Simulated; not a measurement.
## C on Ir(111): change of the work function

Aim: the work function of Ir(111) at several coverages of C (fcc site), and the dipole that each adsorbate carries.

Program: an electronic-structure code. Level of theory: plane-wave DFT, PBE, built-in PAW. Results are calculated unless marked as measured.

## Step 1: The structure

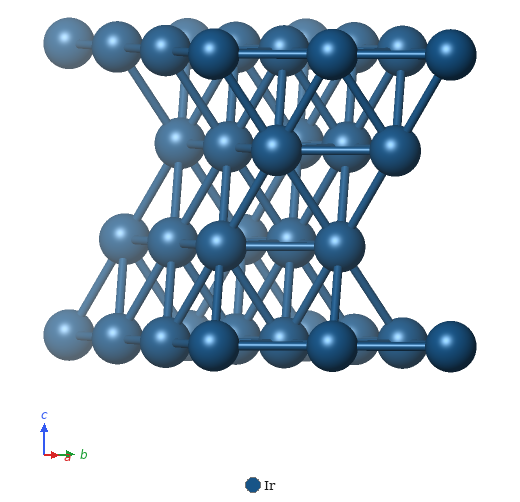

Start, viewed from the side, with the c axis up; iridium blue. 3×2×1 cells are drawn. Some periodic images of atoms are drawn too.

The cell holds 4 atoms: 4 Ir. Its edges and angles: a = 2.715 Å, b = 2.715 Å, c = 24.651 Å, α = 90.0°, β = 90.0°, γ = 60.0°. Vacuum lies along c.

## Step 2: The clean slab

The bare slab comes first, as the zero from which every change is counted. The two lowest layers are held at bulk places and the upper ones relax. The dipole correction removes the false field that a one-sided slab makes across the periodic vacuum, so each face gets a flat vacuum level of its own.

input.yaml reads:

```yaml
crystal:
  lattice:
    - [2.7152900398, 0.0, 0.0]
    - [1.3576450199, 2.3515101531, 0.0]
    - [0.0, 0.0, 24.6510751011]
  atoms:
    - { symbol: Ir, position: [0.0, 0.0, 0.3650956383] }
    - { symbol: Ir, position: [0.3333333333, 0.3333333333, 0.4550318794] }
    - { symbol: Ir, position: [0.6666666667, 0.6666666667, 0.5449681206] }
    - { symbol: Ir, position: [0.0, 0.0, 0.6349043617] }
kpoints:
  mp_grid: { grid: [12, 12, 1] }
hamiltonian:
  xc: pbe
scf:
  occupations: { method: fermi_dirac, width: 0.1 }
  convergence: { dr2_threshold: 1.0e-08 }
efield:
  axis: 3
  dipole_correction: true
  ramp_position: 0.97
  ramp_width: 0.06
relax:
  f_tol: 0.02
  max_steps: 60
  constraints: [{ sites: [0, 1] }]
output:
  write_potential: true
  write_density: true
  volumetric_format: npy
```

Started as:

```console
$ dft run input.yaml --threads 4 --pin off --max-ram 16384MiB --backend cpu --events-out ev --progress --plain --runs-dir out
```

Numbers of over 12 decimals in the logs are rounded to 6 here.

The log of the run:

```text
Engine: dft, aarch64-unknown-linux-gnu
Pseudopotentials: kind: paw
Pseudopotential: Ir, paw, valence charge 17, recommended cutoff 420 eV (normal), Ir.paw
Functional definition: PBE
  parameter kappa = 0.804
  parameter beta = 0.066725
  exchange = pbe_x(kappa = kappa, mu = beta*pi^2/3)
  correlation = pbe_c(beta = beta)
Crystal: 4 atoms, lattice volume = 157.398 Å³
Basis set: ecut = 420 eV, 3101 PW (Γ), exchange–correlation on 40×40×360 points (8 copies of the dense FFT grid, shifted against one another)
Bands: 41, of which v1, the nominal top of the filled ones, is band 34 counted from 1 (33 counted from 0)
Symmetry: 6 space group operations
k-points: 19 of 144 (time reversal used)
Non-local potential: Ir, projectors of the file, l = 0: 3, l = 1: 2, l = 2: 2, l = 3: 1
PAW form: soft (Blöchl's): semilocal exchange-correlation on the pseudo side does not see the compensation charge
PAW one-centre angular grid: Ir, 590 points (default); XC on 64 Gauss nodes
Initial density: superposition of atomic densities (neutral atoms: chi_scale 0, normalization atom), corrected by the library's trained network
Initial wavefunctions: pseudopotential atomic-orbital guess
Functional: x = pbe(κ = 0.804, μ = 0.219515), c = pbe(β = 0.066725)
SCF iter   1: F=—  HF=-47739.534662 eV  |F-HF|=—  |Δ(HF+E_count)|=         —  Δρ=6.19e-3  dr2=3.30e-1  ethr=1.77e-3  p=0.000 e·Å  D=9.34e-15 V/Å  ΔV_dip=-0.00 eV  dr2_dipole=3.62e-7  V_vac-E_F(+/−)=5.19/5.19 eV  ⟨swp⟩=7.8  Hψ=3557  notcnv=0  defer=2
efield: sawtooth ramp at fractional position 0.9700 (set: `efield.ramp_position`, or a place that a band, a saddle search or an elastic batch's reference lends), width 0.0600; the density the first Hamiltonian is built on has a dipole p = 0.000 e·Å; the dipole correction subtracts the counter field D = 9.34e-15 V/Å, which shifts the + side's vacuum level by -0.00 eV against the − side's; the planar-averaged density in the ramp window peaks in size at 1.1e-5 e/Å³
preconditioner: auto → LDOS  [metal: Δε(μ)=0.097 eV  Ē_g=6.266 eV  σ=0.100 eV  W_gap=0.23  n_scr=18 (ndim 8)  ℏωp=17.8 eV  f_vac=0.579  D(μ)=3.93/eV (n_scr^D=16)  β→1.0]
SCF iter   2: F=—  HF=-47739.532903 eV  |F-HF|=—  |Δ(HF+E_count)|=   1.76e-3  Δρ=2.42e-3  dr2=2.91e-2  ethr=4.85e-4  p=-0.000 e·Å  D=-4.09e-5 V/Å  ΔV_dip=0.00 eV  dr2_dipole=6.08e-7  V_vac-E_F(+/−)=5.47/5.47 eV  ⟨swp⟩=1.8  Hψ=981  notcnv=0  defer=3
SCF iter   3: F=—  HF=-47739.530415 eV  |F-HF|=—  |Δ(HF+E_count)|=   2.49e-3  Δρ=5.42e-4  dr2=4.60e-4  ethr=4.28e-5  p=-0.000 e·Å  D=-3.23e-6 V/Å  ΔV_dip=0.00 eV  dr2_dipole=1.63e-8  V_vac-E_F(+/−)=5.48/5.48 eV  ⟨swp⟩=1.8  Hψ=1050  notcnv=0  defer=3
SCF iter   4: F=—  HF=-47739.530408 eV  |F-HF|=—  |Δ(HF+E_count)|=   6.62e-6  Δρ=1.07e-4  dr2=1.71e-5  ethr=6.77e-7  p=-0.000 e·Å  D=-2.54e-6 V/Å  ΔV_dip=0.00 eV  dr2_dipole=5.97e-10  V_vac-E_F(+/−)=5.49/5.48 eV  ⟨swp⟩=2.5  Hψ=1492  notcnv=0  defer=3
SCF iter   5: F=—  HF=-47739.530409 eV  |F-HF|=—  |Δ(HF+E_count)|=   4.11e-8  Δρ=3.97e-5  dr2=2.38e-6  ethr=2.51e-8  p=-0.000 e·Å  D=-6.64e-7 V/Å  ΔV_dip=0.00 eV  dr2_dipole=1.81e-10  V_vac-E_F(+/−)=5.49/5.49 eV  ⟨swp⟩=3.4  Hψ=1824  notcnv=0  defer=3
SCF iter   6: F=—  HF=-47739.530404 eV  |F-HF|=—  |Δ(HF+E_count)|=   4.32e-6  Δρ=1.67e-5  dr2=6.18e-7  ethr=3.51e-9  p=-0.000 e·Å  D=-9.94e-7 V/Å  ΔV_dip=0.00 eV  dr2_dipole=8.41e-11  V_vac-E_F(+/−)=5.49/5.49 eV  ⟨swp⟩=2.4  Hψ=1311  notcnv=0  defer=3
SCF iter   7: F=—  HF=-47739.530405 eV  |F-HF|=—  |Δ(HF+E_count)|=   3.13e-7  Δρ=3.98e-6  dr2=5.26e-8  ethr=9.08e-10  p=-0.000 e·Å  D=-2.22e-7 V/Å  ΔV_dip=0.00 eV  dr2_dipole=2.79e-12  V_vac-E_F(+/−)=5.49/5.49 eV  ⟨swp⟩=2.8  Hψ=1526  notcnv=0  defer=3
SCF iter   8: F=-47739.530405 eV  HF=-47739.530405 eV  |F-HF|=7.63e-9  |Δ(HF+E_count)|=   1.76e-8  Δρ=1.09e-6  dr2=3.19e-9  ethr=1.47e-11  p=-0.000 e·Å  D=-3.88e-8 V/Å  ΔV_dip=0.00 eV  dr2_dipole=1.15e-14  V_vac-E_F(+/−)=5.49/5.49 eV  ⟨swp⟩=11.1  Hψ=6015  notcnv=0
SCF 1 converged in 8 iterations: F = -47739.530405 eV  dr2 = 3.19e-9
  greatest PAW one-centre occupation: 1.000 electrons in one spin orbital (limit 2), on the Ir atom at site 1 (counted from 0), in its partial waves of l = 0
relax step   1: F+E_penalty+E_count = -47739.53040454 eV  Δ(F+E_penalty+E_count) = +0.000e0 eV  max|allowed force component| = 1.352e-1 eV/Å  Δτ_max = 0.0000 Å  (8 SCF iters, accepted)
Initial density: handed on by an earlier stage of this run
Initial wavefunctions: those handed on with the density
iter 1 solved again at ethr=1.27e-4 eV; its pass at ethr=3.10e-3 eV (dr2=8.61e-2 eV) is discarded
SCF iter   1: F=—  HF=-47739.531032 eV  |F-HF|=—  |Δ(HF+E_count)|=         —  Δρ=2.46e-3  dr2=7.87e-2  ethr=1.27e-4  p=-0.000 e·Å  D=-3.38e-7 V/Å  ΔV_dip=0.00 eV  dr2_dipole=3.17e-2  V_vac-E_F(+/−)=5.48/5.48 eV  ⟨swp⟩=1.9  Hψ=2300  notcnv=0  defer=5
efield: sawtooth ramp at fractional position 0.9700 (set: `efield.ramp_position`, or a place that a band, a saddle search or an elastic batch's reference lends), width 0.0600; the density the first Hamiltonian is built on has a dipole p = -0.000 e·Å; the dipole correction subtracts the counter field D = -3.38e-7 V/Å, which shifts the + side's vacuum level by +0.00 eV against the − side's; the planar-averaged density in the ramp window peaks in size at 2.8e-6 e/Å³
preconditioner: auto → LDOS  [metal: Δε(μ)=0.080 eV  Ē_g=6.312 eV  σ=0.100 eV  W_gap=0.19  n_scr=18 (ndim 8)  ℏωp=17.8 eV  f_vac=0.582  D(μ)=3.84/eV (n_scr^D=16)  β→1.0]
SCF iter   2: F=—  HF=-47739.530295 eV  |F-HF|=—  |Δ(HF+E_count)|=   7.36e-4  Δρ=1.06e-3  dr2=4.86e-3  ethr=1.16e-4  p=0.002 e·Å  D=2.34e-3 V/Å  ΔV_dip=-0.06 eV  dr2_dipole=1.15e-3  V_vac-E_F(+/−)=5.44/5.50 eV  ⟨swp⟩=2.0  Hψ=965  notcnv=0  defer=5
SCF iter   3: F=—  HF=-47739.529492 eV  |F-HF|=—  |Δ(HF+E_count)|=   8.04e-4  Δρ=4.91e-4  dr2=1.58e-3  ethr=7.15e-6  p=0.000 e·Å  D=5.10e-4 V/Å  ΔV_dip=-0.01 eV  dr2_dipole=1.15e-5  V_vac-E_F(+/−)=5.48/5.49 eV  ⟨swp⟩=3.0  Hψ=1497  notcnv=0  defer=5
SCF iter   4: F=—  HF=-47739.529184 eV  |F-HF|=—  |Δ(HF+E_count)|=   3.08e-4  Δρ=7.79e-5  dr2=1.08e-5  ethr=2.32e-6  p=0.001 e·Å  D=9.35e-4 V/Å  ΔV_dip=-0.02 eV  dr2_dipole=1.05e-6  V_vac-E_F(+/−)=5.47/5.49 eV  ⟨swp⟩=2.2  Hψ=1153  notcnv=0  defer=5
SCF iter   5: F=—  HF=-47739.529177 eV  |F-HF|=—  |Δ(HF+E_count)|=   7.14e-6  Δρ=3.71e-5  dr2=3.99e-6  ethr=1.59e-8  p=0.001 e·Å  D=8.37e-4 V/Å  ΔV_dip=-0.02 eV  dr2_dipole=1.40e-8  V_vac-E_F(+/−)=5.47/5.50 eV  ⟨swp⟩=2.9  Hψ=1583  notcnv=0  defer=5
SCF iter   6: F=—  HF=-47739.529168 eV  |F-HF|=—  |Δ(HF+E_count)|=   8.34e-6  Δρ=9.86e-6  dr2=2.12e-7  ethr=5.87e-9  p=0.001 e·Å  D=7.52e-4 V/Å  ΔV_dip=-0.02 eV  dr2_dipole=6.16e-9  V_vac-E_F(+/−)=5.48/5.49 eV  ⟨swp⟩=2.2  Hψ=1200  notcnv=0  defer=5
SCF iter   7: F=—  HF=-47739.529168 eV  |F-HF|=—  |Δ(HF+E_count)|=   2.30e-7  Δρ=4.00e-6  dr2=3.19e-8  ethr=3.11e-10  p=0.001 e·Å  D=7.21e-4 V/Å  ΔV_dip=-0.02 eV  dr2_dipole=6.66e-9  V_vac-E_F(+/−)=5.48/5.49 eV  ⟨swp⟩=3.1  Hψ=1431  notcnv=0  defer=5
SCF iter   8: F=-47739.529169 eV  HF=-47739.529169 eV  |F-HF|=8.45e-9  |Δ(HF+E_count)|=   8.39e-8  Δρ=1.08e-6  dr2=2.71e-9  ethr=1.47e-11  p=0.001 e·Å  D=7.05e-4 V/Å  ΔV_dip=-0.02 eV  dr2_dipole=3.01e-10  V_vac-E_F(+/−)=5.48/5.49 eV  ⟨swp⟩=11.2  Hψ=5954  notcnv=0
SCF 2 converged in 8 iterations: F = -47739.529169 eV  dr2 = 2.71e-9
  greatest PAW one-centre occupation: 1.000 electrons in one spin orbital (limit 2), on the Ir atom at site 2 (counted from 0), in its partial waves of l = 0
relax step   2: F+E_penalty+E_count = -47739.52916854 eV  Δ(F+E_penalty+E_count) = +1.236e-3 eV  max|allowed force component| = 2.063e-1 eV/Å  Δτ_max = 0.0402 Å  (8 SCF iters, rejected (line search))
SCF iter   1: F=—  HF=-47739.532187 eV  |F-HF|=—  |Δ(HF+E_count)|=         —  Δρ=1.53e-3  dr2=2.86e-2  ethr=4.36e-4  p=0.001 e·Å  D=7.05e-4 V/Å  ΔV_dip=-0.02 eV  dr2_dipole=1.13e-2  V_vac-E_F(+/−)=5.48/5.50 eV  ⟨swp⟩=2.7  Hψ=1390  notcnv=0  defer=5
efield: sawtooth ramp at fractional position 0.9700 (set: `efield.ramp_position`, or a place that a band, a saddle search or an elastic batch's reference lends), width 0.0600; the density the first Hamiltonian is built on has a dipole p = 0.001 e·Å; the dipole correction subtracts the counter field D = 7.05e-4 V/Å, which shifts the + side's vacuum level by -0.02 eV against the − side's; the planar-averaged density in the ramp window peaks in size at 2.3e-6 e/Å³
preconditioner: auto → LDOS  [metal: Δε(μ)=0.082 eV  Ē_g=6.284 eV  σ=0.100 eV  W_gap=0.20  n_scr=18 (ndim 8)  ℏωp=17.8 eV  f_vac=0.581  D(μ)=3.88/eV (n_scr^D=16)  β→1.0]
SCF iter   2: F=—  HF=-47739.531721 eV  |F-HF|=—  |Δ(HF+E_count)|=   4.67e-4  Δρ=6.52e-4  dr2=1.43e-3  ethr=4.20e-5  p=-0.000 e·Å  D=-4.32e-4 V/Å  ΔV_dip=0.01 eV  dr2_dipole=2.25e-4  V_vac-E_F(+/−)=5.50/5.49 eV  ⟨swp⟩=2.1  Hψ=1154  notcnv=0  defer=5
SCF iter   3: F=—  HF=-47739.531476 eV  |F-HF|=—  |Δ(HF+E_count)|=   2.44e-4  Δρ=3.15e-4  dr2=6.21e-4  ethr=2.10e-6  p=0.000 e·Å  D=4.60e-4 V/Å  ΔV_dip=-0.01 eV  dr2_dipole=3.40e-6  V_vac-E_F(+/−)=5.48/5.49 eV  ⟨swp⟩=2.9  Hψ=1511  notcnv=0  defer=5
SCF iter   4: F=—  HF=-47739.531352 eV  |F-HF|=—  |Δ(HF+E_count)|=   1.24e-4  Δρ=4.39e-5  dr2=3.31e-6  ethr=9.13e-7  p=0.000 e·Å  D=1.92e-4 V/Å  ΔV_dip=-0.00 eV  dr2_dipole=7.79e-8  V_vac-E_F(+/−)=5.49/5.49 eV  ⟨swp⟩=2.1  Hψ=1153  notcnv=0  defer=5
SCF iter   5: F=—  HF=-47739.531341 eV  |F-HF|=—  |Δ(HF+E_count)|=   1.07e-5  Δρ=2.02e-5  dr2=1.03e-6  ethr=4.87e-9  p=0.000 e·Å  D=2.40e-4 V/Å  ΔV_dip=-0.01 eV  dr2_dipole=6.27e-9  V_vac-E_F(+/−)=5.49/5.49 eV  ⟨swp⟩=3.1  Hψ=1636  notcnv=0  defer=5
SCF iter   6: F=—  HF=-47739.531341 eV  |F-HF|=—  |Δ(HF+E_count)|=   3.79e-7  Δρ=8.03e-6  dr2=1.31e-7  ethr=1.52e-9  p=0.000 e·Å  D=2.78e-4 V/Å  ΔV_dip=-0.01 eV  dr2_dipole=2.79e-9  V_vac-E_F(+/−)=5.49/5.49 eV  ⟨swp⟩=2.2  Hψ=1171  notcnv=0  defer=5
SCF iter   7: F=—  HF=-47739.531342 eV  |F-HF|=—  |Δ(HF+E_count)|=   1.54e-7  Δρ=2.33e-6  dr2=1.11e-8  ethr=1.93e-10  p=0.000 e·Å  D=2.91e-4 V/Å  ΔV_dip=-0.01 eV  dr2_dipole=3.45e-9  V_vac-E_F(+/−)=5.49/5.49 eV  ⟨swp⟩=2.3  Hψ=1199  notcnv=0  defer=5
SCF iter   8: F=-47739.531342 eV  HF=-47739.531342 eV  |F-HF|=4.76e-9  |Δ(HF+E_count)|=   3.00e-8  Δρ=5.88e-7  dr2=7.07e-10  ethr=1.47e-11  p=0.000 e·Å  D=2.99e-4 V/Å  ΔV_dip=-0.01 eV  dr2_dipole=3.66e-11  V_vac-E_F(+/−)=5.49/5.49 eV  ⟨swp⟩=10.5  Hψ=5643  notcnv=0
SCF 3 converged in 8 iterations: F = -47739.531342 eV  dr2 = 7.07e-10
relax step   3: F+E_penalty+E_count = -47739.53134163 eV  Δ(F+E_penalty+E_count) = -9.371e-4 eV  max|allowed force component| = 2.789e-3 eV/Å  Δτ_max = 0.0158 Å  (8 SCF iters, accepted)
NSCF: frozen V_eff on 19 k-points
the band table was solved once a step of the walk had ended and its energy, with any forces and stress, was formed, with the checks that follow a solve (3881 applications of the Hamiltonian). They found nothing against the state; the energy, forces and stress were not computed again (output.eigenvalues in the input reference)
WARN: The output density's exchange-correlation potential varies sharply where the density is thin. Do not read a vacuum level from v_tot or v_xc, or from such a field of the output density. On a cell that repeats whose density bears no net charge and no dipole along the vacuum's axis use v_es (v_loc + v_h of the components); under efield.dipole_correction with no amplitude use v_es + v_field, which holds any externa [...]
SCF converged after 8 iterations
Free energy (F): -47739.531342 eV
Harris-Foulkes:  -47739.531342 eV  (|F-HF|=4.76e-9)
Internal energy: -47739.398849 eV  (E = F + TS)
E sigma→0 (E₀):  -47739.465095 eV
Entropy (-TS):   -0.132493 eV (-33.123 meV/atom)
Fermi energy:    5.735751 eV
Dipole field:    D = 0.000308 V/Å  (p = 0.000268 e·Å, saw-weighted, corrected)
Work function:   Φ+ = 5.4864 eV   Φ− = 5.4940 eV
Levels:          The Fermi level and band energies are counted from a zero that moves with the ramp; work functions are not
--- Per-component energies (eV) ---
  E_band       = -1671.576538
  E_kinetic    = 2486.113090
  E_local      = -117421.112916  (includes V_loc(G=0)·N_el)
  E_nonlocal   = 291.629511
  E_hartree    = 57547.560114
  E_xc         = -1068.589999
  E_vxc        = -1195.849487  (∫ρ·V_xc dr)
  E_paw        = -36893.549534  (= ΣΔE_a)
  E_vpaw       = -927.471881  (= ΣTr[D̂ρ^β])
  E_aug_tail   = 0.000219  (compensation charges beyond the density's cutoff)
  E_efield     = 0.000000  (sawtooth field / dipole correction)
  E_vefield    = 0.000096  (∫n·V_field dr)
  E_ewald      = 47318.550667
  E_smearing   = -0.132493  (= −TS)
  E_closure    = -0.000000  (closes the sum)
  Σ components = -47739.531342   (vs F -47739.531342, Δ=0.00e0)
--- Forces (eV/Å), atoms counted from 1 ---
  atom   1  Ir     0.00000000    -0.00000000     0.12831674
  atom   2  Ir    -0.00000000    -0.00000000    -0.13090793
  atom   3  Ir     0.00000000     0.00000000    -0.00020093
  atom   4  Ir    -0.00000000     0.00000000     0.00278891
  max |Σ_I F_I| component: 3.21e-6 eV/Å
--- Band table (eV; the first three rows and the last of 19) ---
  k-point 0: bands = [... 30 lower, 2.8245, 4.5654, 4.5654, 4.9154, 4.9154, 5.0203, 5.8533, 5.8533, ... 3 higher]
  k-point 1: bands = [... 30 lower, 3.0292, 4.3234, 4.3914, 4.3950, 4.8764, 4.9658, 5.3069, 5.8533, ... 3 higher]
  k-point 2: bands = [... 30 lower, 3.6025, 3.6292, 3.8672, 4.2957, 4.5009, 4.9807, 5.8191, 5.8473, ... 3 higher]
  k-point 18: bands = [... 30 lower, 4.4076, 4.4245, 5.5716, 6.0441, 6.1830, 6.1849, 11.3203, 11.4245, ... 3 higher]
--- Relaxed structure (3 steps of the walk, 2 accepted, 0 SCFs on fresh bases) ---
  F+E_penalty+E_count = -47739.53134163 eV   max|allowed force component| = 2.789e-3 eV/Å
  atoms:
    - { symbol: Ir, position: [0.0, 0.0, 0.365096] }
    - { symbol: Ir, position: [0.333333, 0.333333, 0.4550318794] }
    - { symbol: Ir, position: [0.666667, 0.666667, 0.544863] }
    - { symbol: Ir, position: [-7.456012734791833e-19, 0, 0.634264] }
```

It took 10 s on 4 threads of Arm Neoverse V1, shared host; peak memory 0.47 GiB; 39 s of CPU time.

Step by step:

| step | energy less that of the first step (eV) | largest force component (eV/Å) |
| --- | --- | --- |
| 1 | 0.0000 | 0.1352 |
| 2 | 0.0012 | 0.2063 |
| 3 | -0.0009 | 0.0028 |

Relaxation step 2 was tried and not accepted.

Forces are held to the 6 operations that the run works with; a distortion that breaks them can't arise in this run.

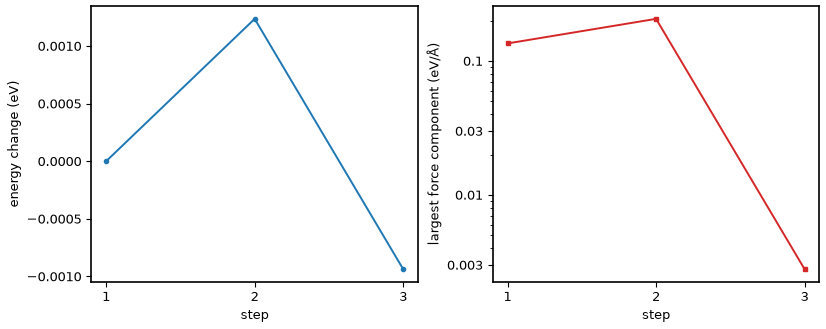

Energy and largest force along the relaxation.

The atoms that moved most (Å):

| atom | dx | dy | dz | length |
| --- | --- | --- | --- | --- |
| Ir4 | 0.000 | 0.000 | -0.016 | 0.016 |

Final coordinates:

```xyz
4
Lattice="2.7153 0.0000 0.0000 1.3576 2.3515 0.0000 0.0000 0.0000 24.6511" Properties=species:S:1:pos:R:3
Ir    0.0000    0.0000    9.0000
Ir    1.3576    0.7838   11.2170
Ir    2.7153    1.5677   13.4315
Ir    0.0000    0.0000   15.6353
```

Numbers from this step:

```
energy at zero smearing   : -47739.4651 eV
work function, upper face : 5.486 eV
dipole along the normal   : 2.68e-4 e·Å
```

Running mean over 2.217 Å of the planar mean; the ramp of the sawtooth is left out. Electron's electrostatic potential energy less the Fermi level against z:

| z (Å) | electron's electrostatic potential energy less the Fermi level (eV) |
| --- | --- |
| 4 | 5.49 |
| 6 | 5.42 |
| 8 | -5.49 |
| 10 | -13.3 |
| 12 | -13.6 |
| 14 | -13.6 |
| 16 | -11.7 |
| 18 | 5.04 |
| 20 | 5.48 |

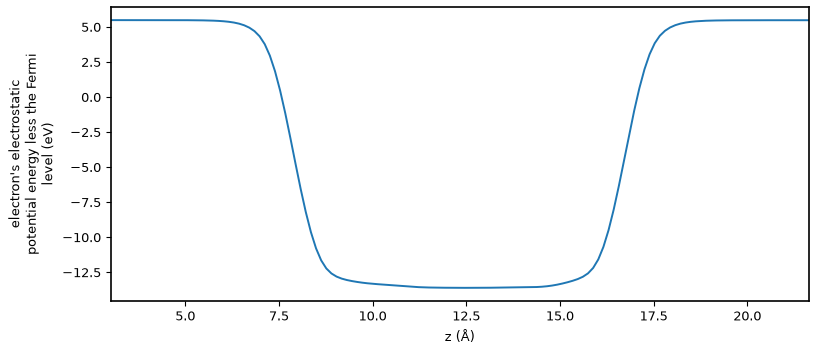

Electron's electrostatic potential energy less the Fermi level against z.

The relaxation took 3 steps and lowered the energy by 9.4e-4 eV; the largest force on the free atoms ends at 0.0028 eV/Å.

The work function of the upper face is 5.49 eV.

(Continued in part 2 of 4.)

[Logs are printed without paths, hosts, clocks, repeated set-up lines and the standing remarks that a program may print on its own settings, such as how far it seeks lower states.]

[Hosts, paths, dates, database ids (printed as entryN), source tags and the programs' standing remarks are cut or masked in the printed files.]

[Maps of the electrostatic potential energy from the program leave out the sawtooth potential of an applied field or a dipole correction, so their vacuum need not be flat; planar profiles and work functions include it.]
